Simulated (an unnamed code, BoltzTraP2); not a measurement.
# Strain and the band edges of TlAgF2 (invented, alpha-NaFeO2 type)

What does a small strain do to the gap and valleys of TlAgF2 (invented, alpha-NaFeO2 type)? The cell was relaxed beforehand at this level; its volume lies 17.4 % under that of the starting entry.

Program: the unnamed code. Level of theory: DFT LDA, scalar-relativistic, plane waves, PAW. Results are calculated unless marked as measured.

## Step 1: The starting structure

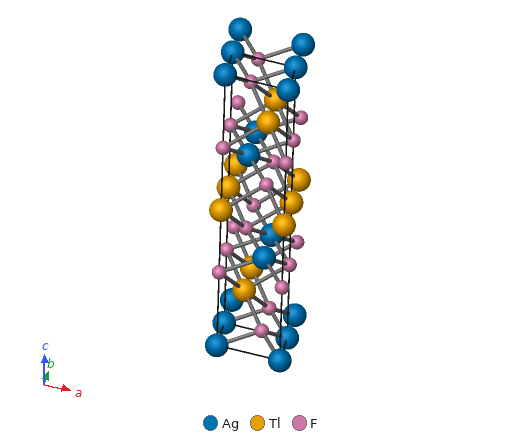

Start, viewed slightly off an axis; silver blue, thallium orange, fluorine pink. 1×2×1 cells are drawn. This picture shows the conventional cell, with its axes. Bonds to atoms that aren't drawn are left out. Some periodic images of atoms are drawn too.

## Step 2: Tight relaxation

The runs that follow take small differences, which need a base closer to rest than an ordinary relaxation gives.

Input file input.yaml:

```yaml
crystal:
  lattice:
    - [1.9414054791, 1.1208709759, 4.7401926331]
    - [-1.9414054791, 1.1208709759, 4.7401926331]
    - [0.0, -2.2417419519, 4.7401926331]
  atoms:
    - { symbol: Ag, position: [1.0, 0.0, 0.0] }
    - { symbol: Tl, position: [0.5, 0.5, 0.5] }
    - { symbol: F, position: [0.2700600053, 0.2700600053, 0.2700600053] }
    - { symbol: F, position: [0.7299399947, 0.7299399947, 0.7299399947] }
kpoints:
  mp_grid: { grid: [9, 9, 9] }
hamiltonian:
  xc: lda
scf:
  occupations: { method: fixed }
output:
  forces: true
  stress: true
  eigenvalues: true
relax:
  adjacent_minimum: "off"
  f_tol: 0.001
  max_steps: 60
  cell: { stress_tol: 0.01 }
```

The run is started by

```bash
$ dft run input.yaml --threads 2 --pin off --max-ram 5120MiB --backend cpu --events-out ev --progress --plain --runs-dir out
```

Numbers of over 12 decimals in the logs are rounded to 6 here.

Output:

```text
Engine: dft, x86_64-unknown-linux-gnu
Pseudopotentials: kind: paw
Pseudopotential: Ag, paw, valence charge 19, recommended cutoff 420 eV (normal), Ag.paw
Pseudopotential: Tl, paw, valence charge 13, recommended cutoff 420 eV (normal), Tl.paw
Pseudopotential: F, paw, valence charge 7, recommended cutoff 420 eV (normal), F.paw
Functional definition: SPW92
  exchange = slater_x
  correlation = pw_c
[...]
cell:  # Å, volume = 61.8660 Å³
    - [1.942207, 1.121334, 4.734460]
    - [-1.942207, 1.121334, 4.734460]
    - [0, -2.242667, 4.734460]
  atoms:
    - { symbol: Ag, position: [1.0, 1.1102230246251565e-16, 5.551115123125783e-17] }
    - { symbol: Tl, position: [0.5, 0.5, 0.500000] }
    - { symbol: F, position: [0.270087, 0.270087, 0.270087] }
    - { symbol: F, position: [0.729913, 0.729913, 0.729913] }
[key lines of the parts left out:]
SCF converged after 5 iterations
Free energy (F): -20191.522833 eV
Fermi energy:    8.984884 eV
P = ⅓ Tr σ = 0.0025 GPa (0.025 kbar)
```

Wall time 21 s (2 threads of AMD EPYC 7R43, shared host); peak memory 0.48 GiB; 41 s of CPU time.

The steps of the relaxation:

```csv
step,energy less that of the first step (eV),largest force component (eV/Å),pressure (GPa),volume (Å³)
1,0.0000,0.0003,0.00,61.89
2,0.0000,0.0002,0.00,61.88
3,-0.0001,0.0008,-0.01,61.88
4,-0.0001,0.0001,0.01,61.87
5*,0.0000,0.0001,0.00,61.87
```

Relaxation steps marked * repeat the geometry before them on a plane-wave basis chosen anew for their cell, so energy and pressure can jump there.

The run keeps the 12 symmetry operations that it works with, so distortions that break them were not tested.

```csv
"conventional cell, symmetrised",before,after,change
a (Å),3.883,3.884,+0.0 %
b (Å),3.883,3.884,+0.0 %
c (Å),14.221,14.203,-0.1 %
volume (Å³/atom),15.47,15.47,-0.0 %
```

The relaxed structure:

```xyz
4
Lattice="1.9422 1.1213 4.7345 -1.9422 1.1213 4.7345 0.0000 -2.2427 4.7345" Properties=species:S:1:pos:R:3 pbc="T T T"
Ag    1.9422    1.1213    4.7345
Tl    0.0000    0.0000    7.1017
F     0.0000    0.0000    3.8361
F     0.0000    0.0000   10.3672
```

This step gave:

```
free energy                         : -20191.5228 eV
pressure                            : 0.002494 GPa
energy per atom                     : -5047.8807 eV
volume per atom                     : 15.47 Å³
VBM k                               : 0.3333, 0.3333, -0.4444
CBM k                               : 0.4444, 0.4444, 0.4444
gap on the ground-state mesh        : 1.068 eV
direct gap on the ground-state mesh : 1.256 eV
```

The cell shrank by 0.0 % in volume.

## Step 3: Effective masses

The curvature is taken from levels at small steps around each extremum, in 13 directions and at two step lengths.

Input file input.yaml:

```yaml
crystal:
  lattice:
    - [1.9422069662, 1.1213337148, 4.7344603617]
    - [-1.9422069662, 1.1213337148, 4.7344603617]
    - [0.0, -2.2426674296, 4.7344603617]
  atoms:
    - { symbol: Ag, position: [1.0, 0.0, 0.0] }
    - { symbol: Tl, position: [0.5, 0.5, 0.5] }
    - { symbol: F, position: [0.2700866875, 0.2700866875, 0.2700866875] }
    - { symbol: F, position: [0.7299133125, 0.7299133125, 0.7299133125] }
kpoints:
  mp_grid: { grid: [9, 9, 9] }
hamiltonian:
  xc: lda
scf:
  occupations: { method: gaussian, width: 0.01 }
  n_extra_bands: 10
output:
  eigenvalues: true
  eigenstates:
    kpoints:
      - [-0.5, -0.5, -0.5]
      - [-0.497527105, -0.502472895, -0.5]
      - [-0.498572274, -0.498572274, -0.502855453]
      - [-0.493971898, -0.493971898, -0.493971898]
      - [-0.497241844, -0.500739046, -0.50201911]
      - [-0.499260954, -0.502758156, -0.49798089]
      - [-0.493988887, -0.497486089, -0.495737488]
      - [-0.502513911, -0.506011113, -0.504262512]
      [... 151 more points cut here ...]
checkpoint:
  read: start.run
  write: ck
  compress: false
  write_wavefunctions: false
  write_every: 100000
```

Output:

```text
[...]
Crystal: 4 atoms, lattice volume = 61.866 Å³
Basis set: ecut = 420 eV, 1233 PW (Γ)
Bands: 33, of which v1, the nominal top of the filled ones, is band 23 counted from 1 (22 counted from 0)
Symmetry: 12 space group operations
[...]
k-points: 85 of 729
[...]
--- Band table (eV; the first three rows and the last of 85) ---
  k-point 0: bands = [... 19 lower, 7.1042, 7.6862, 8.8606, 8.8606, 12.2799, 14.8097, 16.3296, 16.3296, ... 6 higher]
  k-point 1: bands = [... 19 lower, 7.1690, 7.6528, 8.6877, 8.8063, 12.5195, 14.1793, 16.3775, 16.5590, ... 6 higher]
  k-point 2: bands = [... 19 lower, 7.2727, 7.5791, 8.5456, 8.6860, 12.6994, 13.6346, 16.4396, 16.7367, ... 6 higher]
  k-point 84: bands = [... 19 lower, 7.2968, 7.6976, 8.7697, 8.8962, 10.3159, 16.2535, 17.4643, 18.7632, ... 6 higher]
[key lines of the parts left out:]
SCF converged after 6 iterations
Free energy (F): -20191.522833 eV
Fermi energy:    9.519180 eV
```

It took 8.8 s on 2 threads; peak memory 0.48 GiB; 17 s of CPU time.

Numbers from this step:

- gap: 0.994 eV
- least direct gap at the extrema: 1.185 eV

Principal masses from central differences at 0.008 and 0.03 1/Å; none where several bands meet, where no mass tensor could be fitted or where the gap at the point is too small for a parabola. Band extrema:

```csv
band,point,k1,k2,k3,valleys in the zone,degeneracy,E - E_VBM (eV),direct gap there (eV),m1 (m_e),m2 (m_e),m3 (m_e),DOS mass of one valley (m_e),conductivity mass (m_e),non-parabolicity (1/eV)
conduction,T,-0.5,-0.5,-0.5,1,1,0.994,1.185,0.276,0.481,0.481,0.4,0.385,-
valence,"(0.35,0.35,0.57)",0.3469,0.3469,-0.4297,6,1,0,2.296,0.682,1.66,3.02,1.51,1.25,-
valence,Γ-S_0 0.68,0,0.24,-0.24,6,1,-0.0167,3.24,0.925,0.992,3.32,1.45,1.25,-
```

The refined gap is 0.994 eV, 74 meV under the value on the ground-state mesh, which misses an extremum. Spin–orbit coupling is left out, and with these heavy atoms it can move the edges and change the masses.

## Step 4: Strained cell: uniform, +0.5 %

Uniform scaling of the cell gives the volume potentials and the stiffness against it.

The cell differs from the one that the last finished run ended in (a 5.239 → 5.265 Å, b 5.239 → 5.265 Å, c 5.239 → 5.265 Å).

Input file input.yaml:

```yaml
crystal:
  lattice:
    - [1.9519180011, 1.1269403833, 4.7581326635]
    - [-1.9519180011, 1.1269403833, 4.7581326635]
    - [0.0, -2.2538807667, 4.7581326635]
  atoms:
    - { symbol: Ag, position: [1.0, 0.0, 0.0] }
    - { symbol: Tl, position: [0.5, 0.5, 0.5] }
    - { symbol: F, position: [0.2700866875, 0.2700866875, 0.2700866875] }
    - { symbol: F, position: [0.7299133125, 0.7299133125, 0.7299133125] }
kpoints:
  mp_grid: { grid: [6, 6, 6] }
hamiltonian:
  xc: lda
scf:
  occupations: { method: gaussian, width: 0.01 }
  n_extra_bands: 7
output:
  forces: true
  stress: true
  eigenvalues: true
  eigenstates:
    kpoints:
      - [0.5, 0.5, 0.5]
      - [-0.346946072, -0.346946072, 0.429728584]
      - [-0.346946072, 0.429728584, -0.346946072]
      - [0.429728584, -0.346946072, -0.346946072]
  write_potential: true
  volumetric_format: npy
relax:
  adjacent_minimum: "off"
  f_tol: 0.002
  max_steps: 30
```

Output:

```text
[...]
--- Relaxed structure (2 steps of the walk, 2 accepted, 0 SCFs on fresh bases) ---
  F+E_penalty+E_count = -20191.51940742 eV   max|allowed force component| = 1.669e-4 eV/Å
  atoms:
    - { symbol: Ag, position: [1.0, -5.551115123125783e-17, -5.551115123125783e-17] }
    - { symbol: Tl, position: [0.500000, 0.500000, 0.500000] }
    - { symbol: F, position: [0.270018, 0.270018, 0.270018] }
    - { symbol: F, position: [0.729982, 0.729982, 0.729982] }
[key lines of the parts left out:]
SCF converged after 6 iterations
Free energy (F): -20191.519407 eV
Fermi energy:    9.197628 eV
P = ⅓ Tr σ = -1.1264 GPa (-11.264 kbar)
```

It took 5 s on 2 threads; peak memory 0.42 GiB; 9.4 s of CPU time.

No atom moved by 0.005 Å in the relaxation.

From the run's Fermi level; bands 1 to 23 are filled. Levels at the listed points:

```csv
k1,k2,k3,band 21 (eV),band 22 (eV),band 23 (eV),band 24 (eV),band 25 (eV),band 26 (eV)
0.5,0.5,0.5,-1.53,-0.6619,-0.6619,0.5288,8.162,8.162
-0.3469,-0.3469,0.4297,-2.061,-0.7372,-0.4778,1.815,4.716,7.5
-0.3469,0.4297,-0.3469,-2.061,-0.7372,-0.4778,1.815,4.716,7.5
0.4297,-0.3469,-0.3469,-2.061,-0.7372,-0.4778,1.815,4.716,7.5
```

The pressure is -1.13 GPa.

## Step 5: Strained cell: uniform, -0.5 %

The same strain reversed: the difference of the two runs gives the linear term.

The cell differs from the one that the last finished run ended in (a 5.265 → 5.213 Å, b 5.265 → 5.213 Å, c 5.265 → 5.213 Å).

Changes to input.yaml since step 4:

```diff
@@ -2,5 +2,5 @@
   lattice:
-    - [1.9519180011, 1.1269403833, 4.7581326635]
-    - [-1.9519180011, 1.1269403833, 4.7581326635]
-    - [0.0, -2.2538807667, 4.7581326635]
+    - [1.9324959314, 1.1157270462, 4.7107880599]
+    - [-1.9324959314, 1.1157270462, 4.7107880599]
+    - [0.0, -2.2314540924, 4.7107880599]
   atoms:
```

Output:

```text
[...]
Crystal: 4 atoms, lattice volume = 60.943 Å³
Basis set: ecut = 420 eV, 1209 PW (Γ)
Bands: 30, of which v1, the nominal top of the filled ones, is band 23 counted from 1 (22 counted from 0)
Symmetry: 12 space group operations
[...]
k-points: 32 of 216
[...]
--- Relaxed structure (2 steps of the walk, 2 accepted, 0 SCFs on fresh bases) ---
  F+E_penalty+E_count = -20191.51914672 eV   max|allowed force component| = 7.322e-5 eV/Å
  atoms:
    - { symbol: Ag, position: [1.0, 5.551115123125783e-17, 0.0] }
    - { symbol: Tl, position: [0.5, 0.5, 0.5] }
    - { symbol: F, position: [0.270131, 0.270131, 0.270131] }
    - { symbol: F, position: [0.729869, 0.729869, 0.729869] }
[key lines of the parts left out:]
SCF converged after 6 iterations
Free energy (F): -20191.519147 eV
Fermi energy:    9.721375 eV
P = ⅓ Tr σ = 1.2385 GPa (12.385 kbar)
```

Elapsed: 4.2 s, on 2 threads; peak memory 0.42 GiB; 7.7 s of CPU time.

No atom moved by 0.005 Å in the relaxation.

From the run's Fermi level; bands 1 to 23 are filled. Levels at the listed points:

```csv
k1,k2,k3,band 21 (eV),band 22 (eV),band 23 (eV),band 24 (eV),band 25 (eV),band 26 (eV)
0.5,0.5,0.5,-1.558,-0.6612,-0.6612,0.5193,8.317,8.317
-0.3469,-0.3469,0.4297,-2.114,-0.7394,-0.462,1.836,4.774,7.624
-0.3469,0.4297,-0.3469,-2.114,-0.7394,-0.462,1.836,4.774,7.624
0.4297,-0.3469,-0.3469,-2.114,-0.7394,-0.462,1.836,4.774,7.624
```

The pressure is 1.24 GPa.

## Step 6: Strained cell: along x, +0.5 %

A stretch along x gives the potentials and stresses for that axis.

Changes to input.yaml since step 5:

```diff
@@ -2,5 +2,5 @@
   lattice:
-    - [1.9324959314, 1.1157270462, 4.7107880599]
-    - [-1.9324959314, 1.1157270462, 4.7107880599]
-    - [0.0, -2.2314540924, 4.7107880599]
+    - [1.9519180011, 1.1213337148, 4.7344603617]
+    - [-1.9519180011, 1.1213337148, 4.7344603617]
+    - [0.0, -2.2426674296, 4.7344603617]
   atoms:
```

Output:

```text
[...]
Crystal: 4 atoms, lattice volume = 62.175 Å³
Basis set: ecut = 420 eV, 1233 PW (Γ)
Bands: 30, of which v1, the nominal top of the filled ones, is band 23 counted from 1 (22 counted from 0)
Symmetry: 4 space group operations
[...]
k-points: 68 of 216
[...]
--- Relaxed structure (3 steps of the walk, 3 accepted, 0 SCFs on fresh bases) ---
  F+E_penalty+E_count = -20191.52210666 eV   max|allowed force component| = 1.890e-3 eV/Å
  atoms:
    - { symbol: Ag, position: [1.0, 0.0, -5.551115123125783e-17] }
    - { symbol: Tl, position: [0.500000, 0.500000, 0.500000] }
    - { symbol: F, position: [0.269267, 0.269267, 0.271660] }
    - { symbol: F, position: [0.730733, 0.730733, 0.728340] }
[key lines of the parts left out:]
SCF converged after 6 iterations
Free energy (F): -20191.522107 eV
Fermi energy:    9.376260 eV
P = ⅓ Tr σ = -0.4244 GPa (-4.244 kbar)
```

Wall time 13 s (2 threads); peak memory 0.47 GiB; 25 s of CPU time.

Step by step:

```csv
step,energy less that of the first step (eV),largest force component (eV/Å)
1,0.0000,0.0099
2,0.0000,0.0068
3,-0.0001,0.0019
```

Forces are held to the 4 operations that the run works with; a distortion that breaks them can't arise in this run.

The relaxed structure:

```
Ag Tl F
1.0
     1.95192    1.12133    4.73446
    -1.95192    1.12133    4.73446
     0.00000   -2.24267    4.73446
Ag Tl F
1 1 2
Direct
  0.00000 0.00000 0.00000
  0.50000 0.50000 0.50000
  0.26927 0.26927 0.27166
  0.73073 0.73073 0.72834
```

From the run's Fermi level; bands 1 to 23 are filled. Levels at the listed points:

```csv
k1,k2,k3,band 21 (eV),band 22 (eV),band 23 (eV),band 24 (eV),band 25 (eV),band 26 (eV)
0.5,0.5,0.5,-1.542,-0.688,-0.6624,0.519,8.178,8.211
-0.3469,-0.3469,0.4297,-2.087,-0.7695,-0.4682,1.818,4.726,7.498
-0.3469,0.4297,-0.3469,-2.088,-0.7427,-0.4919,1.812,4.721,7.541
0.4297,-0.3469,-0.3469,-2.088,-0.7427,-0.4919,1.812,4.721,7.541
```

## Step 7: Strained cell: along x, -0.5 %

The opposite sign, so that central differences cancel the even orders.

Changes to input.yaml since step 6:

```diff
@@ -2,4 +2,4 @@
   lattice:
-    - [1.9519180011, 1.1213337148, 4.7344603617]
-    - [-1.9519180011, 1.1213337148, 4.7344603617]
+    - [1.9324959314, 1.1213337148, 4.7344603617]
+    - [-1.9324959314, 1.1213337148, 4.7344603617]
     - [0.0, -2.2426674296, 4.7344603617]
```

Output:

```text
[...]
Crystal: 4 atoms, lattice volume = 61.557 Å³
Basis set: ecut = 420 eV, 1209 PW (Γ)
Bands: 30, of which v1, the nominal top of the filled ones, is band 23 counted from 1 (22 counted from 0)
Symmetry: 4 space group operations
[...]
k-points: 68 of 216
[...]
--- Relaxed structure (3 steps of the walk, 3 accepted, 0 SCFs on fresh bases) ---
  F+E_penalty+E_count = -20191.52210986 eV   max|allowed force component| = 1.770e-3 eV/Å
  atoms:
    - { symbol: Ag, position: [1.0, 0.0, -5.551115123125783e-17] }
    - { symbol: Tl, position: [0.500000, 0.500000, 0.500000] }
    - { symbol: F, position: [0.270813, 0.270813, 0.268614] }
    - { symbol: F, position: [0.729187, 0.729187, 0.731386] }
[key lines of the parts left out:]
SCF converged after 6 iterations
Free energy (F): -20191.522110 eV
Fermi energy:    9.552616 eV
P = ⅓ Tr σ = 0.4552 GPa (4.552 kbar)
```

It took 10 s on 2 threads; peak memory 0.46 GiB; 19 s of CPU time.

Hardly anything moved in the relaxation; the energy changed by under 0.2 meV an atom.

From the run's Fermi level; bands 1 to 23 are filled. Levels at the listed points:

```csv
k1,k2,k3,band 21 (eV),band 22 (eV),band 23 (eV),band 24 (eV),band 25 (eV),band 26 (eV)
0.5,0.5,0.5,-1.562,-0.6754,-0.6498,0.5149,8.251,8.287
-0.3469,-0.3469,0.4297,-2.103,-0.7219,-0.4863,1.819,4.749,7.613
-0.3469,0.4297,-0.3469,-2.101,-0.749,-0.4619,1.825,4.755,7.567
0.4297,-0.3469,-0.3469,-2.101,-0.749,-0.4619,1.825,4.755,7.567
```

## Step 8: Strained cell: along z, +0.5 %

A stretch along z gives the potentials and stresses for that axis.

The cell differs from the one that the last finished run ended in (a 5.235 → 5.260 Å, b 5.235 → 5.260 Å, c 5.239 → 5.260 Å).

Changes to input.yaml since step 7:

```diff
@@ -2,5 +2,5 @@
   lattice:
-    - [1.9324959314, 1.1213337148, 4.7344603617]
-    - [-1.9324959314, 1.1213337148, 4.7344603617]
-    - [0.0, -2.2426674296, 4.7344603617]
+    - [1.9422069662, 1.1213337148, 4.7581326635]
+    - [-1.9422069662, 1.1213337148, 4.7581326635]
+    - [0.0, -2.2426674296, 4.7581326635]
   atoms:
```

Output:

```text
[...]
Crystal: 4 atoms, lattice volume = 62.175 Å³
Basis set: ecut = 420 eV, 1233 PW (Γ)
Bands: 30, of which v1, the nominal top of the filled ones, is band 23 counted from 1 (22 counted from 0)
Symmetry: 12 space group operations
[...]
k-points: 32 of 216
[...]
--- Relaxed structure (2 steps of the walk, 2 accepted, 0 SCFs on fresh bases) ---
  F+E_penalty+E_count = -20191.52236893 eV   max|allowed force component| = 2.413e-4 eV/Å
  atoms:
    - { symbol: Ag, position: [1.0, 1.1102230246251565e-16, -5.551115123125783e-17] }
    - { symbol: Tl, position: [0.500000, 0.500000, 0.500000] }
    - { symbol: F, position: [0.269963, 0.269963, 0.269963] }
    - { symbol: F, position: [0.730037, 0.730037, 0.730037] }
[key lines of the parts left out:]
SCF converged after 6 iterations
Free energy (F): -20191.522369 eV
Fermi energy:    9.374805 eV
P = ⅓ Tr σ = -0.2908 GPa (-2.908 kbar)
```

Wall time 5.4 s (2 threads); peak memory 0.43 GiB; 10 s of CPU time.

From the run's Fermi level; bands 1 to 23 are filled. Levels at the listed points:

```csv
k1,k2,k3,band 21 (eV),band 22 (eV),band 23 (eV),band 24 (eV),band 25 (eV),band 26 (eV)
0.5,0.5,0.5,-1.553,-0.6555,-0.6555,0.5202,8.233,8.233
-0.3469,-0.3469,0.4297,-2.078,-0.7312,-0.4677,1.819,4.745,7.554
-0.3469,0.4297,-0.3469,-2.078,-0.7312,-0.4677,1.819,4.745,7.554
0.4297,-0.3469,-0.3469,-2.078,-0.7312,-0.4677,1.819,4.745,7.554
```

[end of part 1 of 2]

[Launcher and loader lines and one remark on files are left out of these logs.]

[Logs are printed without paths, hosts, clocks, repeated set-up lines and the standing remarks that a program may print on its own settings, such as how far it seeks lower states.]

[Hosts, paths, dates, database ids (printed as entryN), source tags and the programs' standing remarks are cut or masked in the printed files.]
